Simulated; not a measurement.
# Match the bands to the compounds

MoSe₂ and MoTe₂ in single layers of one structure, both from an LDA calculation by the program. They differ in one element alone, Se and Te, which stand in one column of the periodic table. Each panel has its zero at its own valence-band top.

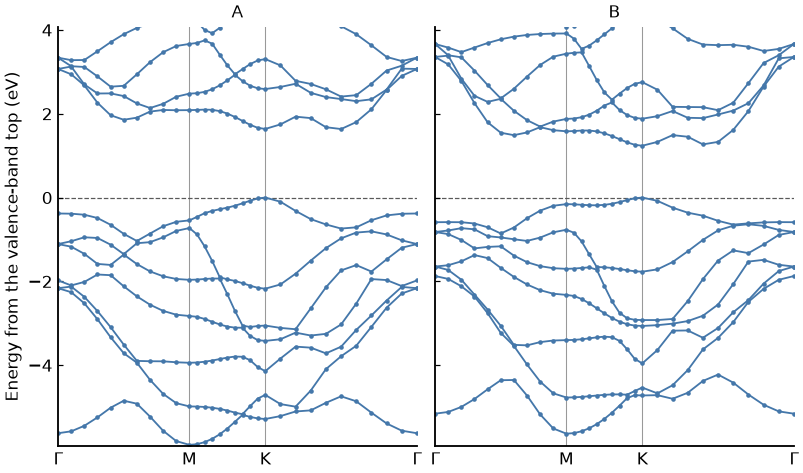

**Which panel shows which compound? The gap falls down the column in these runs.**

A is MoSe₂ and B is MoTe₂.

| compound | a (Å) | gap on the path (eV) | kind | valence top | conduction bottom |
| --- | --- | --- | --- | --- | --- |
| MoSe₂ | 3.24 | 1.63 | nearly direct | K | between Γ and K (about 50 % of the way from Γ) |
| MoTe₂ | 3.47 | 1.24 | direct | K | K |

MoSe₂ is nearly direct and MoTe₂ is direct. Spin–orbit coupling is left out, which matters most for the heaviest of them.

Wall times of the underlying runs (SCF and bands, LDA, 3 atoms, k-mesh 6×6×1, cutoff 420 eV), all on 1 × NVIDIA H100 80GB HBM3 (shared by up to 6 runs) with 3 threads of AMD EPYC 7R13 (Zen 3), shared host:

| formula | wall time |
| --- | --- |
| MoSe2 | 4.3 s |
| Te2Mo | 5.4 s |
